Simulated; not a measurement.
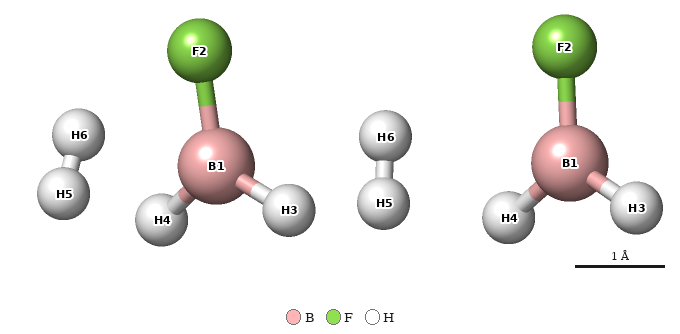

Two geometries of BH4F, drawn at one scale. One is the start of a relaxation, the other its converged end. Style: ball-and-stick. Shown from a free direction.

Level of theory: RKS PBE0/def2-SVP. Settings: no spin polarisation; force threshold 0.03 eV/Å; at most 50 steps.

### Which of the two is the end point?

The right one is the relaxed one. The run was meant to prepare an end point of a later path (reaction) calculation, from a guessed geometry; whether the relaxed structure still is that end point isn't judged here. The energy falls by 12.7 kJ/mol in 6 geometry steps. The largest force component goes from 1.3 to 0.018 eV/Å. The atom that moves furthest after the best rigid fit is H6 (0.51 Å). Largest moves by element: H 0.51 Å, F 0.39 Å, B 0.21 Å. Near-neighbour distances that change, for instance: H5–H6 0.719 → 0.761 Å, B1–F2 1.322 → 1.317 Å.

The PBE0/def2-SVP relaxation behind this (6 atoms in its input) took 2.6 s on one thread of AMD EPYC 9R45 (Zen 5), with a peak memory of 0.12 GiB. The host was shared, and the program was a development build.
